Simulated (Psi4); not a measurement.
# QCISD(T)/6-31G(d) (Cartesian functions) run of CH3Cl (SMILES CCl)

What is the energy change on altering one bond length of CH3Cl at QCISD(T)/6-31G* (Cartesian functions)? 

The results are computed with Psi4 1.11.

3 further runs of the same task are left out: 1 that didn't finish, 2 set aside as unsound or not needed.

**1. Starting point**

The species is CH3Cl (5 atoms), meant as a singlet with charge 0. SMILES: `CCl`. The shape is that of a PBE0-D4/def2-TZVP optimisation.

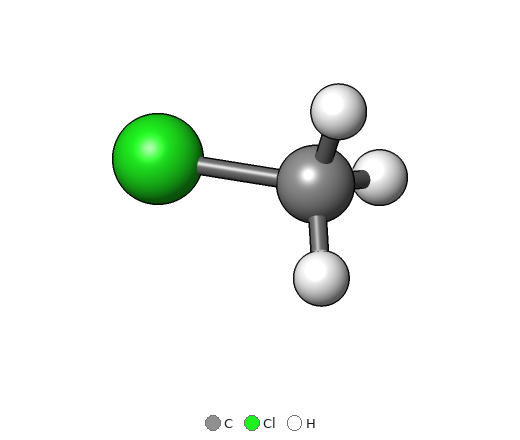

The structure, seen from a chosen angle (carbon grey, chlorine green, hydrogen white).

**2. The energy at QCISD(T)/6-31G(d) (Cartesian functions)**

Contents of ch3cl.json:

```json
{
 "schema_name": "qcschema_input",
 "schema_version": 1,
 "molecule": {
  "schema_name": "qcschema_molecule",
  "schema_version": 2,
  "symbols": ["C", "Cl", "H", "H", "H"],
  "geometry": [-0.22846789, 0.01889726, 0.09694295, 2.77676357, -0.54953236, -1.27084082, -0.538194, -1.35191007, 1.59625166, -1.66295899, -0.18349241, -1.36079178, -0.25284536, 1.92695373, 0.86001436],
  "molecular_charge": 0,
  "molecular_multiplicity": 1,
  "fix_symmetry": "c1"
 },
 "driver": "energy",
 "model": {
  "method": "qcisd(t)",
  "basis": "6-31G*"
 },
 "keywords": {
  "scf_type": "pk",
  "freeze_core": true
 }
}
```

Run with:

```bash
psi4 --qcschema ch3cl.json -n 1 --memory 1600MB
```

stdout:

```text
[...]
  Running in c1 symmetry.
[...]
  Nuclear repulsion =   51.538287124093053
[...]
  Multiplicity = 1
[...]
  Nalpha       = 13
  Nbeta        = 13
[...]
    Number of basis functions: 40
[...]
   @RHF iter   1:  -499.07137625656958   -3.89207e-01   4.27970e-03 DIIS/ADIIS
[...]
   @RHF iter  10:  -499.09291548016500   -4.54747e-13   2.31056e-09 DIIS
[...]
    Orbital Energies [Eh]
    ---------------------
    Doubly Occupied:
       1A   -104.811990     2A    -11.291393     3A    -10.546076
       4A     -8.015521     5A     -8.012102     6A     -8.012102
       7A     -1.131906     8A     -0.915249     9A     -0.620285
      10A     -0.620253    11A     -0.548398    12A     -0.434351
      13A     -0.434344
[...]
  @RHF Final Energy:  -499.09291548016500
   => Energetics <=
    Nuclear Repulsion Energy =             51.5382871240930527
    One-Electron Energy =                -790.4744630810891977
    Two-Electron Energy =                 239.8432604768311762
    Total Energy =                       -499.0929154801650043
[...]
 Multipole Moments:
 ------------------------------------------------------------------------------------
     Multipole            Electronic (a.u.)      Nuclear  (a.u.)        Total (a.u.)
 ------------------------------------------------------------------------------------
 L = 1.  Multiply by 2.5417464519 to convert [e a0] to [Debye]
 Dipole X            :          3.6331401           -4.4075765           -0.7744363
 Dipole Y            :         -0.6873432            0.8338383            0.1464950
 Dipole Z            :         -1.6534250            2.0058950            0.3524700
 Magnitude           :                                                    0.8633930
[...]
      * MP2 total energy:                   -499.354527633223
[...]
      * MP3 total energy:                   -499.378646428669
[...]
      * QCISD total energy:                 -499.383233384659
[...]
```

The result, in JSON:

```text
{
 "driver": "energy",
 "model": {
  "method": "qcisd(t)",
  "basis": "6-31G*"
 },
 "success": true,
 "return_result": -499.38976496608973,
 "properties": {
  "calcinfo_nbasis": 40,
  "calcinfo_nmo": 40,
  "calcinfo_nalpha": 13,
  "calcinfo_nbeta": 13,
  "calcinfo_natom": 5,
  "nuclear_repulsion_energy": 51.53828712409305,
  "return_energy": -499.38976496608973,
  "scf_one_electron_energy": -790.4744630810892,
  "scf_two_electron_energy": 239.84326047683118,
  "scf_dipole_moment": [-0.7744363180288918, 0.14649500769903345, 0.35246999648598454],
  "scf_total_energy": -499.092915480165,
  "scf_iterations": 10,
  "mp2_same_spin_correlation_energy": -0.06251254986919635,
  "mp2_opposite_spin_correlation_energy": -0.19909960318841752,
  "mp2_singles_energy": 0.0,
  "mp2_doubles_energy": -0.26161215305761387,
  "mp2_correlation_energy": -0.26161215305761387,
  "mp2_total_energy": -499.35452763322263
 }
}
```

Wall time 2.8 s (1 thread of Intel Xeon Platinum 8488C (Sapphire Rapids), shared host); peak memory 0.2 GiB.

**3. The distorted shape at the same level**

Contents of ch3cl.sdf:

```

     RDKit          3D

  5  3  0  0  0  0  0  0  0  0999 V2000
    0.4104    0.0850    0.5913 C   0  0  0  0  0  0  0  0  0  0  0  0
    2.0007   -0.2158   -0.1325 Cl  0  0  0  0  0  0  0  0  0  0  0  0
    0.2465   -0.6404    1.3847 H   0  0  0  0  0  0  0  0  0  0  0  0
   -0.8800   -0.0971   -0.7201 H   0  0  0  0  0 15  0  0  0  0  0  0
    0.3975    1.0947    0.9951 H   0  0  0  0  0  0  0  0  0  0  0  0
  2  1  1  0
  3  1  1  0
  5  1  1  0
M  CHG  2   1  -1   4   1
M  END
$$$$
```

Contents of calc.py:

```python
import psi4
from rdkit import Chem

psi4.set_memory(1600000000)
psi4.set_num_threads(1)
psi4.set_output_file('ch3cl.out', False)

rd = Chem.SDMolSupplier('ch3cl.sdf', removeHs=False, sanitize=False)[0]
xyz = rd.GetConformer().GetPositions()
atoms = '\n'.join(f'{a.GetSymbol()} {x:.4f} {y:.4f} {z:.4f}' for a, (x, y, z) in zip(rd.GetAtoms(), xyz))
mol = psi4.geometry('0 1\n' + atoms + '\nsymmetry c1')

psi4.set_options({
    'scf_type': 'pk',
    'freeze_core': True,
})

energy_value, wavefunction = psi4.energy("qcisd(t)/6-31G*", molecule=mol, return_wfn=True)
print('E =', round(energy_value, 9))
```

Run with:

```bash
python calc.py
```

ch3cl.out:

```text
[...]
  Running in c1 symmetry.
[...]
  Nuclear repulsion =   49.417458854659415
[...]
  Multiplicity = 1
[...]
  Nalpha       = 13
  Nbeta        = 13
[...]
    Number of basis functions: 40
[...]
   @RHF iter   1:  -498.93361570712477   -5.77902e-01   4.18799e-03 ADIIS/DIIS
[...]
   @RHF iter  11:  -498.96274919513792   -1.25056e-12   5.56150e-09 DIIS
[...]
    Orbital Energies [Eh]
    ---------------------
    Doubly Occupied:
       1A   -104.828078     2A    -11.353209     3A    -10.561647
       4A     -8.031042     5A     -8.027619     6A     -8.027519
       7A     -1.138330     8A     -0.896012     9A     -0.635795
      10A     -0.570149    11A     -0.507195    12A     -0.446922
      13A     -0.389569
[...]
  @RHF Final Energy:  -498.96274919513792
   => Energetics <=
    Nuclear Repulsion Energy =             49.4174588546594151
    One-Electron Energy =                -785.9342423495336334
    Two-Electron Energy =                 237.5540342997362586
    Total Energy =                       -498.9627491951379170
[...]
 Multipole Moments:
 ------------------------------------------------------------------------------------
     Multipole            Electronic (a.u.)      Nuclear  (a.u.)        Total (a.u.)
 ------------------------------------------------------------------------------------
 L = 1.  Multiply by 2.5417464519 to convert [e a0] to [Debye]
 Dipole X            :          4.4708393           -4.8853359           -0.4144966
 Dipole Y            :         -0.6108391            0.7663962            0.1555571
 Dipole Z            :         -0.9880292            1.5203123            0.5322831
 Magnitude           :                                                    0.6923371
[...]
      * MP2 total energy:                   -499.238815867315
[...]
      * MP3 total energy:                   -499.265483639790
[...]
      * QCISD total energy:                 -499.277204754271
[...]
```

The script printed:

```text
E = -499.286751094
```

Wall time 3 s (1 thread of Intel Xeon Platinum 8488C (Sapphire Rapids), shared host); peak memory 0.23 GiB.

**4. Summary of results**

At QCISD(T)/6-31G* (Cartesian functions), 6 core orbitals frozen:

| quantity | value |
| --- | --- |
| first shape: total energy | -499.38976 Eh |
| first shape: HOMO energy (Hartree–Fock orbitals) | -11.82 eV |
| first shape: LUMO energy (Hartree–Fock orbitals) | 5.36 eV |
| first shape: HOMO–LUMO gap (Hartree–Fock orbitals) | 17.18 eV |
| first shape: correlation energy (6 core orbitals frozen) | -296.8 mEh |
| first shape: T1 diagnostic | 0.007 |
| distorted shape: total energy | -499.28675 Eh |
| distorted shape: HOMO energy (Hartree–Fock orbitals) | -10.60 eV |
| distorted shape: LUMO energy (Hartree–Fock orbitals) | 2.20 eV |
| distorted shape: HOMO–LUMO gap (Hartree–Fock orbitals) | 12.80 eV |
| distorted shape: correlation energy (6 core orbitals frozen) | -324.0 mEh |
| distorted shape: T1 diagnostic | 0.014 |
| energy change with the C1–H4 bond stretched from 1.088 to 1.849 Å | 2.803 eV |

**Reading.** With the C1–H4 bond stretched from 1.088 to 1.849 Å the energy rises by 2.80 eV (270 kJ/mol). The first shape isn't relaxed at this level, so the change isn't measured from a minimum.
